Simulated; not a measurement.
# Geometry relaxation of EuCuO$_{2}$ (part 1 of 2)

EuCuO$_{2}$ (4 atoms in the cell), computed with DFT LDA+U, scalar-relativistic, plane waves, PAW, Ueff = 6 eV on Eu f, spin-polarised.

Figures and captions count atoms from 1; the log counts them from 0 in places.

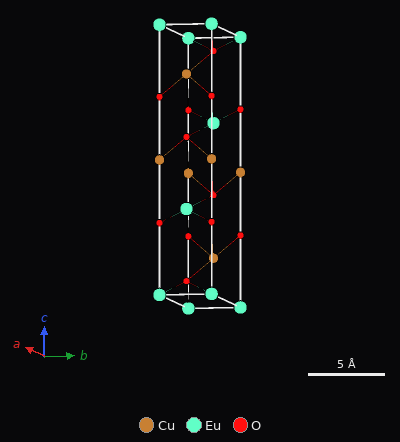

*The input geometry (ball-and-stick view of the cell 3 times as large as that of the calculation, set on its symmetry axes, seen at an oblique angle). An atom can appear more than once, as a periodic image.*

Near neighbours in the periodic cell (some may lie outside the picture): Cu has 6 O at 2.74 Å; Eu has 6 O at 2.36 Å; O has 3 Cu at 2.74 Å and 3 Eu at 2.36 Å.

## The input
```yaml
crystal:
  lattice:
    - [1.7283740407, 0.9978772177, 6.2746573117]
    - [-1.7283740407, 0.9978772177, 6.2746573117]
    - [0.0, -1.9957544353, 6.2746573117]
  atoms:
    - { symbol: Cu, position: [0.5, 0.5, 0.5] }
    - { symbol: Eu, position: [0.0, 0.0, 0.0], spin: 6.54 }
    - { symbol: O, position: [0.2667, 0.2667, 0.2667] }
    - { symbol: O, position: [0.7333, 0.7333, 0.7333] }
basis:
  ecutwfc: 420
  ecutrho_ratio: 4
kpoints:
  mp_grid: { grid: [10, 10, 10] }
hamiltonian:
  xc: lda
  hubbard: { sites: [{ species: Eu, l: f, u_eff: 6.0 }] }
scf:
  occupations: { method: gaussian, width: 0.05 }
  lower_state_search: "off"
output:
  forces: true
  stress: true
  eigenvalues: true
  populations: true
magnetization:
  spin_polarized: true
relax:
  f_tol: 0.02
  max_steps: 40
  cell: { stress_tol: 0.2, fix: [volume] }
checkpoint:
  read: start.run
  write: ck
  compress: false
  write_wavefunctions: false
  write_every: 100000
```

Run as:
```bash
dft run input.yaml --threads 4 --pin off --max-ram 9216MiB --backend cpu --events-out ev --progress --plain --runs-dir out
```

## Output
```
Warning: checkpoint.read: spin seed differs: saved 06418c28d2b8…, current 4745859f6349…; the loaded state replaces the seed-built initial guess (but the starting_ns of a DFT+U solve that opens without the state's occupation matrices), so the run may converge into the producing seed's basin, or, where the symmetry group that follows from this deck's starting moments and starting_ns does not hold the saved magnetisation, lose that magnetisation at its first build. Where atoms have moved since the state was saved, this difference can also decide whether moments are moved with them. A self-consistent run of this deck without the state starts from its starting moments and, under a DFT+U term, its starting_ns
basis.fft_grid_basis auto: the FFT boxes are laid along the combinations [[1, 0, -1], [0, 1, -1], [0, 0, 1]] of the cell's own vectors, 3.457, 3.457 and 6.584 Å long. The dense box has 24×24×45 points. Along the cell's own vectors, as sized, it would have 45×45×45, 3.52 times as many. Of the 12 symmetry operations that the crystal satisfies within crystal.symmetry.tolerance (time reversal apart; of a slab, those that keep its plane) the dense box along the cell's own vectors carries 12, and the one as laid loses 8 of those. basis.fft_grid_basis: typed keeps the cell's own vectors: state it where this run's energies or levels are differenced outside the engine with another run's, or held beside a run that keeps those vectors.
Cu: projections on atomic orbitals take those of the free atom [Ne] 3s2 3p6 3d10 4s1, of charge +0.00 (hamiltonian.pseudopotentials.projection_atoms); the dataset's partial waves leave at most 2.0e-6 of an orbital's norm unspanned inside its sphere
Eu: projections on atomic orbitals take those of the free atom [Kr 4d10] 4f7 5s2 5p6 5d0 6s2, of charge +0.00 (hamiltonian.pseudopotentials.projection_atoms); the dataset's partial waves leave at most 1.0e-3 of an orbital's norm unspanned inside its sphere
O: projections on atomic orbitals take those of the free atom [He] 2s2 2p4, of charge +0.00 (hamiltonian.pseudopotentials.projection_atoms); the dataset's partial waves leave at most 1.9e-8 of an orbital's norm unspanned inside its sphere
Engine: dft, aarch64-unknown-linux-gnu
Pseudopotentials: kind: paw
Pseudopotential: Cu, paw, valence charge 19, recommended cutoff 420 eV (normal), Cu.paw
Pseudopotential: Eu, paw, valence charge 17, recommended cutoff 420 eV (normal), Eu.paw
Pseudopotential: O, paw, valence charge 6, recommended cutoff 420 eV (normal), O.paw
Functional definition: SPW92
  exchange = slater_x
  correlation = pw_c
Crystal: 4 atoms, lattice volume = 64.932 Å³
Basis set: ecut = 420 eV, 1245 PW (Γ), FFT grids on a1−a3, a2−a3, a3
Bands: 33, of which v1, the nominal top of the filled ones, is band 24 counted from 1 (23 counted from 0)
Symmetry: 12 space group operations
Space group: R-3m (ITA 166), of the structure as read, at distance tolerance 4.0e-5 Å
Magnetic group: BNS 166.97 (UNI 1327), of the structure as read, at distance tolerance 4.0e-5 Å
k-points: 116 of 1000
Non-local potential: Cu, projectors of the file, l = 0: 3, l = 1: 2, l = 2: 3, l = 3: 1
Non-local potential: Eu, projectors of the file, l = 0: 3, l = 1: 2, l = 2: 2, l = 3: 3
Non-local potential: O, projectors of the file, l = 0: 2, l = 1: 2, l = 2: 1
PAW form: soft (Blöchl's): semilocal exchange-correlation on the pseudo side does not see the compensation charge
PAW frozen core: Cu, regenerated for the run's functional, and the local potential with it (the file was generated under x = pbe(κ = 0.804, μ = 0.2195149727645171), c = pbe(β = 0.06672455060314922))
PAW frozen core: Eu, regenerated for the run's functional, and the local potential with it (the file was generated under x = pbe(κ = 0.804, μ = 0.2195149727645171), c = pbe(β = 0.06672455060314922))
PAW frozen core: O, regenerated for the run's functional, and the local potential with it (the file was generated under x = pbe(κ = 0.804, μ = 0.2195149727645171), c = pbe(β = 0.06672455060314922))
PAW one-centre angular grid: Cu, 590 points (default); XC on 64 Gauss nodes
PAW one-centre angular grid: Eu, 590 points (default); XC on 64 Gauss nodes
PAW one-centre angular grid: O, 110 points (default); XC on 64 Gauss nodes
Initial density: read from a saved state, or passed on in memory by an earlier SCF of this step, an earlier step, the calling program or the single point that the run made first
Stability of the state it starts from, as read at its close in the collinear treatment: not read negative (Ritz values of 1 − χ₀K, real part plus size of imaginary part, from 0.94 to 3.1, by its mixing steps under the symmetry group of the SCF that read it); nothing settles its magnetic order
Starting moments: Σ|m| = 6.54 μB on 1 of 4 sites; this step starts from the density that it was given
Initial wavefunctions: pseudopotential atomic-orbital guess
Functional: x = slater, c = lda
iter 1 solved again at ethr=1.51e-8 eV; its pass at ethr=3.10e-3 eV (dr2=7.23e-6 eV) is discarded
SCF iter   1: F=—  HF=-16231.125703 eV  |F-HF|=—  |Δ(HF+E_count)|=         —  Δρ=1.31e-5 (↑1.31e-5 ↓4.26e-6)  dr2=1.12e-7  dr2_m=3.16e-8  M=6.000 μB ∫|m|=6.352 μB  β_m=0.30  ethr=1.51e-8  ⟨swp⟩=4.0  Hψ=53505  notcnv=0
preconditioner: auto → Resta (q_TF=auto, 2.594 Å⁻¹)  ε∞=7.4  [insulator: Δε(μ)=0.083 eV  Ē_g=11.209 eV  σ=0.050 eV  W_gap=0.62  n_scr=22 (ndim 8)  ℏωp=28.4 eV  f_vac=0.023  D(μ)=0.04/eV (n_scr^D=0)  ε∞_Penn≈7.4]
spin=Collinear: Resta preconditioning applied to the charge; magnetization (m = ρ↑ − ρ↓) channel mixes plain (no charge-response kernel on spin).
SCF iter   2: F=-16231.125703 eV  HF=-16231.125703 eV  |F-HF|=8.19e-10  |Δ(HF+E_count)|=   2.00e-9  Δρ=4.82e-6 (↑4.82e-6 ↓4.80e-6)  dr2=1.40e-8  dr2_m=8.39e-9  M=6.000 μB ∫|m|=6.352 μB  ethr=2.08e-10  ⟨swp⟩=4.5  Hψ=34196  notcnv=0
SCF 1 converged in 2 iterations: F = -16231.125703 eV  dr2 = 1.40e-8
  greatest PAW one-centre occupation: 1.001 electrons in one spin orbital (limit 2), on the Cu atom at site 0 (counted from 0), in its partial waves of l = 1
relax step   1: F+E_penalty+E_count = -16231.12570325 eV  Δ(F+E_penalty+E_count) = +0.000e0 eV  max|allowed force component| = 2.851e-1 eV/Å  Δτ_max = 0.0000 Å  P = -13.705 GPa  Ω = 64.932 Å³  fix = [volume]  reactions: volume -13.705 GPa  (2 SCF iters, dr2 threshold 1.00e-7 eV, accepted)
Basis set: ecut = 420 eV, 1249 PW (Γ), FFT grids on a1−a3, a2−a3, a3
Initial density: handed on by an earlier stage of this run
Initial wavefunctions: those handed on with the density
iter 1 solved again at ethr=8.16e-5 eV; its pass at ethr=3.10e-3 eV (dr2=3.91e-2 eV) is discarded
SCF iter   1: F=—  HF=-16231.340578 eV  |F-HF|=—  |Δ(HF+E_count)|=         —  Δρ=9.97e-3 (↑9.97e-3 ↓9.59e-3)  dr2=3.95e-2  dr2_m=5.08e-2  M=6.000 μB ∫|m|=6.384 μB  β_m=0.30  ethr=8.16e-5  ⟨swp⟩=2.0  Hψ=51430  notcnv=0
preconditioner: auto → Resta (q_TF=auto, 2.594 Å⁻¹)  ε∞=7.4  [insulator: Δε(μ)=0.082 eV  Ē_g=11.200 eV  σ=0.050 eV  W_gap=0.56  n_scr=22 (ndim 8)  ℏωp=28.4 eV  f_vac=0.019  D(μ)=0.05/eV (n_scr^D=0)  ε∞_Penn≈7.4]
spin=Collinear: Resta preconditioning applied to the charge; magnetization (m = ρ↑ − ρ↓) channel mixes plain (no charge-response kernel on spin).
SCF iter   2: F=—  HF=-16231.346643 eV  |F-HF|=—  |Δ(HF+E_count)|=   6.07e-3  Δρ=6.85e-3 (↑6.79e-3 ↓6.85e-3)  dr2=1.29e-2  dr2_m=2.53e-2  M=6.000 μB ∫|m|=6.357 μB  β_m=0.50  ethr=8.16e-5  ⟨swp⟩=2.5  Hψ=10095  notcnv=0
SCF iter   3: F=—  HF=-16231.356135 eV  |F-HF|=—  |Δ(HF+E_count)|=   9.49e-3  Δρ=4.73e-3 (↑4.73e-3 ↓2.90e-3)  dr2=2.13e-2  dr2_m=4.29e-3  M=6.000 μB ∫|m|=6.382 μB  β_m=0.43  ethr=2.69e-5  ⟨swp⟩=2.5  Hψ=15632  notcnv=0
SCF iter   4: F=—  HF=-16231.354299 eV  |F-HF|=—  |Δ(HF+E_count)|=   1.84e-3  Δρ=1.30e-3 (↑1.30e-3 ↓5.41e-4)  dr2=1.44e-3  dr2_m=1.41e-4  M=6.000 μB ∫|m|=6.344 μB  β_m=0.42  ethr=2.69e-5  ⟨swp⟩=2.6  Hψ=14575  notcnv=0  defer=39
SCF iter   5: F=—  HF=-16231.354202 eV  |F-HF|=—  |Δ(HF+E_count)|=   9.63e-5  Δρ=6.99e-4 (↑6.99e-4 ↓2.10e-4)  dr2=3.67e-4  dr2_m=7.06e-5  M=6.000 μB ∫|m|=6.344 μB  β_m=0.71  ethr=3.00e-6  ⟨swp⟩=2.0  Hψ=9956  notcnv=0  defer=39
SCF iter   6: F=—  HF=-16231.354323 eV  |F-HF|=—  |Δ(HF+E_count)|=   1.20e-4  Δρ=1.40e-4 (↑1.40e-4 ↓1.22e-4)  dr2=2.38e-5  dr2_m=2.18e-6  M=6.000 μB ∫|m|=6.341 μB  β_m=0.75  ethr=7.65e-7  ⟨swp⟩=2.0  Hψ=13119  notcnv=0  defer=39
SCF iter   7: F=—  HF=-16231.354339 eV  |F-HF|=—  |Δ(HF+E_count)|=   1.67e-5  Δρ=1.63e-4 (↑1.63e-4 ↓5.61e-5)  dr2=1.84e-5  dr2_m=2.55e-6  M=6.000 μB ∫|m|=6.342 μB  β_m=0.88  ethr=4.96e-8  ⟨swp⟩=2.0  Hψ=12585  notcnv=0  defer=39
SCF iter   8: F=—  HF=-16231.354369 eV  |F-HF|=—  |Δ(HF+E_count)|=   2.94e-5  Δρ=2.14e-4 (↑2.14e-4 ↓1.44e-4)  dr2=5.72e-5  dr2_m=2.05e-6  M=6.000 μB ∫|m|=6.343 μB  β_m=0.79  ethr=3.82e-8  ⟨swp⟩=2.0  Hψ=12176  notcnv=0  defer=39
SCF iter   9: F=—  HF=-16231.354371 eV  |F-HF|=—  |Δ(HF+E_count)|=   2.39e-6  Δρ=5.23e-5 (↑5.23e-5 ↓3.51e-5)  dr2=2.83e-6  dr2_m=4.00e-7  M=6.000 μB ∫|m|=6.342 μB  β_m=0.90  ethr=3.82e-8  ⟨swp⟩=2.0  Hψ=12693  notcnv=0  defer=39
SCF iter  10: F=—  HF=-16231.354373 eV  |F-HF|=—  |Δ(HF+E_count)|=   2.34e-6  Δρ=1.35e-5 (↑1.35e-5 ↓6.99e-6)  dr2=2.94e-7  dr2_m=2.12e-8  M=6.000 μB ∫|m|=6.342 μB  β_m=0.84  ethr=8.33e-10  ⟨swp⟩=8.3  Hψ=43783  notcnv=0
iter 11 did not close the SCF: its close was put off until two iterations running show no level that it waits for move by more than its bar (scf_convergence_deferred on its scf_iter line)
SCF iter  11: F=-16231.354374 eV  HF=-16231.354374 eV  |F-HF|=1.77e-7  |Δ(HF+E_count)|=   3.01e-7  Δρ=1.67e-5 (↑1.67e-5 ↓3.64e-6)  dr2=2.24e-7  dr2_m=4.04e-8  M=6.000 μB ∫|m|=6.342 μB  β_m=0.77  ethr=6.14e-10  ⟨swp⟩=6.7  Hψ=34194  notcnv=0
SCF iter  12: F=-16231.354374 eV  HF=-16231.354374 eV  |F-HF|=1.62e-8  |Δ(HF+E_count)|=   2.32e-8  Δρ=4.06e-6 (↑4.06e-6 ↓3.31e-6)  dr2=2.70e-8  dr2_m=3.83e-10  M=6.000 μB ∫|m|=6.342 μB  ethr=4.66e-10  ⟨swp⟩=4.2  Hψ=34038  notcnv=0
SCF 2 converged in 12 iterations: F = -16231.354374 eV  dr2 = 2.70e-8
[... from here on the iterations of each SCF are left out, up to the last one ...]
relax step   2: F+E_penalty+E_count = -16231.35437373 eV  Δ(F+E_penalty+E_count) = -2.287e-1 eV  max|allowed force component| = 1.844e-1 eV/Å  Δτ_max = 0.0319 Å  P = -14.393 GPa  Ω = 64.932 Å³  energy of the carried Pulay correction = +1.116e-14 eV  fix = [volume]  reactions: volume -14.393 GPa  (12 SCF iters, dr2 threshold 4.00e-7 eV, accepted)
Basis set: ecut = 420 eV, 1231 PW (Γ), FFT grids on a1−a3, a2−a3, a3
preconditioner: auto → Resta (q_TF=auto, 2.594 Å⁻¹)  ε∞=7.5  [insulator: Δε(μ)=0.098 eV  Ē_g=11.132 eV  σ=0.050 eV  W_gap=0.71  n_scr=22 (ndim 8)  ℏωp=28.4 eV  f_vac=0.018  D(μ)=0.04/eV (n_scr^D=0)  ε∞_Penn≈7.5]
spin=Collinear: Resta preconditioning applied to the charge; magnetization (m = ρ↑ − ρ↓) channel mixes plain (no charge-response kernel on spin).
SCF 3 converged in 14 iterations: F = -16231.444618 eV  dr2 = 7.41e-10
relax step   3: F+E_penalty+E_count = -16231.44461773 eV  Δ(F+E_penalty+E_count) = -9.024e-2 eV  max|allowed force component| = 1.447e-1 eV/Å  Δτ_max = 0.0412 Å  P = -17.705 GPa  Ω = 64.932 Å³  energy of the carried Pulay correction = +7.487e-17 eV  fix = [volume]  reactions: volume -17.705 GPa  (14 SCF iters, dr2 threshold 4.00e-7 eV, accepted)
preconditioner: auto → Resta (q_TF=auto, 2.594 Å⁻¹)  ε∞=7.4  [insulator: Δε(μ)=0.150 eV  Ē_g=11.198 eV  σ=0.050 eV  W_gap=0.95  n_scr=22 (ndim 8)  ℏωp=28.4 eV  f_vac=0.022  D(μ)=0.01/eV (n_scr^D=0)  ε∞_Penn≈7.4]
spin=Collinear: Resta preconditioning applied to the charge; magnetization (m = ρ↑ − ρ↓) channel mixes plain (no charge-response kernel on spin).
SCF 4 converged in 8 iterations: F = -16231.448972 eV  dr2 = 2.28e-7
relax step   4: F+E_penalty+E_count = -16231.44897181 eV  Δ(F+E_penalty+E_count) = -4.354e-3 eV  max|allowed force component| = 5.457e-2 eV/Å  Δτ_max = 0.0226 Å  P = -18.520 GPa  Ω = 64.932 Å³  energy of the carried Pulay correction = +7.487e-17 eV  fix = [volume]  reactions: volume -18.520 GPa  (8 SCF iters, dr2 threshold 4.00e-7 eV, accepted)
preconditioner: auto → Resta (q_TF=auto, 2.594 Å⁻¹)  ε∞=7.4  [insulator: Δε(μ)=0.170 eV  Ē_g=11.221 eV  σ=0.050 eV  W_gap=0.98  n_scr=22 (ndim 8)  ℏωp=28.4 eV  f_vac=0.022  D(μ)=0.00/eV (n_scr^D=0)  ε∞_Penn≈7.4]
spin=Collinear: Resta preconditioning applied to the charge; magnetization (m = ρ↑ − ρ↓) channel mixes plain (no charge-response kernel on spin).
SCF 5 converged in 9 iterations: F = -16231.449520 eV  dr2 = 3.92e-9
relax step   5: F+E_penalty+E_count = -16231.44952010 eV  Δ(F+E_penalty+E_count) = -5.483e-4 eV  max|allowed force component| = 5.092e-5 eV/Å  Δτ_max = 0.0112 Å  P = -18.778 GPa  Ω = 64.932 Å³  energy of the carried Pulay correction = -1.123e-16 eV  fix = [volume]  reactions: volume -18.778 GPa  (9 SCF iters, dr2 threshold 1.86e-7 eV, accepted)
Initial wavefunctions: pseudopotential atomic-orbital guess (no wavefunctions were taken with the density)
preconditioner: auto → Resta (q_TF=auto, 2.594 Å⁻¹)  ε∞=7.4  [insulator: Δε(μ)=0.177 eV  Ē_g=11.233 eV  σ=0.050 eV  W_gap=0.98  n_scr=22 (ndim 8)  ℏωp=28.4 eV  f_vac=0.022  D(μ)=0.00/eV (n_scr^D=0)  ε∞_Penn≈7.4]
spin=Collinear: Resta preconditioning applied to the charge; magnetization (m = ρ↑ − ρ↓) channel mixes plain (no charge-response kernel on spin).
SCF 6 converged in 12 iterations: F = -16231.469329 eV  dr2 = 2.22e-10
relax step   6: F+E_penalty+E_count = -16231.46932896 eV  Δ(F+E_penalty+E_count) = -1.981e-2 eV  max|allowed force component| = 2.250e-4 eV/Å  Δτ_max = 0.0000 Å  P = -18.380 GPa  Ω = 64.932 Å³  fix = [volume]  reactions: volume -18.380 GPa  stress off target by 6.55e-1 GPa on what of the cell is left free  SCF on the basis re-selected at this cell (its energy is not comparable with the rows above)  (12 SCF iters)
basis re-selected at this cell: Δ(F+E_penalty+E_count) = -1.981e-2 eV, ΔP = +0.398 GPa vs the last step (what re-selecting the basis moved, of the pressure what is left beyond the Pulay correction that the steps carried, after the strain that the cell walked since its last selection, with what the two solves' SCF thresholds leave and, on support functions, any second-order correction that the steps lacked; it is no measure of the basis error at this ecutwfc). The dense FFT grid was sized anew with the basis: this SCF ran on 25×25×45 points, the steps before it on 24×24×45, so part of this shift can come from that change (see relax.cell in the input reference). This SCF's stress stands 6.55e-1 GPa from its target on what of the cell is left free (relax.cell.stress_tol is 2.00e-1 GPa) and its largest allowed force component is 2.25e-4 eV/Å (relax.f_tol is 2.00e-2 eV/Å): not within both, so this SCF does not close the relaxation
Basis set: ecut = 420 eV, 1237 PW (Γ), FFT grids on a1−a3, a2−a3, a3
preconditioner: auto → Resta (q_TF=auto, 2.594 Å⁻¹)  ε∞=7.4  [insulator: Δε(μ)=0.171 eV  Ē_g=11.217 eV  σ=0.050 eV  W_gap=0.98  n_scr=22 (ndim 8)  ℏωp=28.4 eV  f_vac=0.021  D(μ)=0.00/eV (n_scr^D=0)  ε∞_Penn≈7.4]
spin=Collinear: Resta preconditioning applied to the charge; magnetization (m = ρ↑ − ρ↓) channel mixes plain (no charge-response kernel on spin).
SCF 7 converged in 8 iterations: F = -16231.470744 eV  dr2 = 3.12e-7
relax step   7: F+E_penalty+E_count = -16231.47074393 eV  Δ(F+E_penalty+E_count) = -1.415e-3 eV  max|allowed force component| = 3.311e-3 eV/Å  Δτ_max = 0.0058 Å  P = -18.756 GPa  Ω = 64.932 Å³  energy of the carried Pulay correction = -4.063e-5 eV  fix = [volume]  reactions: volume -18.756 GPa  (8 SCF iters, dr2 threshold 4.00e-7 eV, accepted)
iter 1 solved again at ethr=1.43e-8 eV; its pass at ethr=3.10e-3 eV (dr2=6.85e-6 eV) is discarded
SCF iter   1: F=—  HF=-16231.470875 eV  |F-HF|=—  |Δ(HF+E_count)|=         —  Δρ=6.97e-5 (↑6.97e-5 ↓6.88e-5)  dr2=7.72e-7  dr2_m=5.23e-8  M=6.000 μB ∫|m|=6.504 μB  β_m=0.30  ethr=1.43e-8  ⟨swp⟩=4.0  Hψ=54595  notcnv=0
preconditioner: auto → Resta (q_TF=auto, 2.594 Å⁻¹)  ε∞=7.4  [insulator: Δε(μ)=0.185 eV  Ē_g=11.235 eV  σ=0.050 eV  W_gap=0.99  n_scr=22 (ndim 8)  ℏωp=28.4 eV  f_vac=0.023  D(μ)=0.00/eV (n_scr^D=0)  ε∞_Penn≈7.4]
spin=Collinear: Resta preconditioning applied to the charge; magnetization (m = ρ↑ − ρ↓) channel mixes plain (no charge-response kernel on spin).
SCF iter   2: F=—  HF=-16231.470880 eV  |F-HF|=—  |Δ(HF+E_count)|=   4.30e-6  Δρ=5.01e-5 (↑5.01e-5 ↓4.87e-5)  dr2=4.37e-7  dr2_m=3.04e-8  M=6.000 μB ∫|m|=6.504 μB  β_m=0.33  ethr=1.61e-9  ⟨swp⟩=2.5  Hψ=11003  notcnv=0
SCF iter   3: F=—  HF=-16231.470883 eV  |F-HF|=—  |Δ(HF+E_count)|=   2.71e-6  Δρ=3.53e-5 (↑3.53e-5 ↓3.38e-5)  dr2=2.33e-7  dr2_m=2.10e-8  M=6.000 μB ∫|m|=6.504 μB  β_m=0.38  ethr=9.10e-10  ⟨swp⟩=2.1  Hψ=9382  notcnv=0
SCF iter   4: F=—  HF=-16231.470885 eV  |F-HF|=—  |Δ(HF+E_count)|=   2.49e-6  Δρ=9.40e-6 (↑9.40e-6 ↓7.59e-6)  dr2=1.90e-8  dr2_m=5.83e-9  M=6.000 μB ∫|m|=6.504 μB  β_m=0.69  ethr=4.85e-10  ⟨swp⟩=2.2  Hψ=12323  notcnv=0
SCF iter   5: F=—  HF=-16231.470885 eV  |F-HF|=—  |Δ(HF+E_count)|=   1.72e-7  Δρ=6.40e-6 (↑6.40e-6 ↓4.65e-6)  dr2=3.74e-8  dr2_m=2.89e-9  M=6.000 μB ∫|m|=6.504 μB  β_m=0.74  ethr=3.95e-11  ⟨swp⟩=2.0  Hψ=12982  notcnv=0
SCF iter   6: F=—  HF=-16231.470885 eV  |F-HF|=—  |Δ(HF+E_count)|=   5.10e-8  Δρ=2.77e-6 (↑2.77e-6 ↓1.70e-6)  dr2=6.31e-9  dr2_m=4.91e-10  M=6.000 μB ∫|m|=6.504 μB  β_m=0.65  ethr=3.95e-11  ⟨swp⟩=2.0  Hψ=13225  notcnv=0
SCF iter   7: F=—  HF=-16231.470885 eV  |F-HF|=—  |Δ(HF+E_count)|=  3.46e-10  Δρ=2.50e-6 (↑2.50e-6 ↓9.76e-7)  dr2=5.52e-9  dr2_m=5.29e-10  M=6.000 μB ∫|m|=6.504 μB  β_m=0.64  ethr=1.32e-11  ⟨swp⟩=2.0  Hψ=13224  notcnv=0
SCF iter   8: F=—  HF=-16231.470885 eV  |F-HF|=—  |Δ(HF+E_count)|=  2.78e-10  Δρ=1.15e-6 (↑1.15e-6 ↓2.79e-7)  dr2=9.70e-10  dr2_m=1.70e-10  M=6.000 μB ∫|m|=6.504 μB  β_m=0.82  ethr=1.15e-11  ⟨swp⟩=1.5  Hψ=8930  notcnv=0
SCF iter   9: F=-16231.470885 eV  HF=-16231.470885 eV  |F-HF|=1.53e-10  |Δ(HF+E_count)|=  2.55e-11  Δρ=5.06e-7 (↑5.06e-7 ↓6.90e-8)  dr2=1.86e-10  dr2_m=3.89e-11  M=6.000 μB ∫|m|=6.504 μB  ethr=1.33e-12  ⟨swp⟩=4.0  Hψ=23472  notcnv=0
SCF 8 converged in 9 iterations: F = -16231.470885 eV  dr2 = 1.86e-10
relax step   8: F+E_penalty+E_count = -16231.47088521 eV  Δ(F+E_penalty+E_count) = -1.413e-4 eV  max|allowed force component| = 3.282e-3 eV/Å  Δτ_max = 0.0000 Å  P = -18.752 GPa  Ω = 64.932 Å³  fix = [volume]  reactions: volume -18.752 GPa  stress off target by 1.40e-4 GPa on what of the cell is left free  SCF on the basis re-selected at this cell (its energy is not comparable with the rows above)  (9 SCF iters)
```

The LDA+U fixed-volume relaxation behind this (4 atoms in its input) needed 84 s of wall time on 4 threads of Arm Neoverse V1, with a peak memory of 0.87 GiB. The host was shared, so the time is rough. The program was a development build.
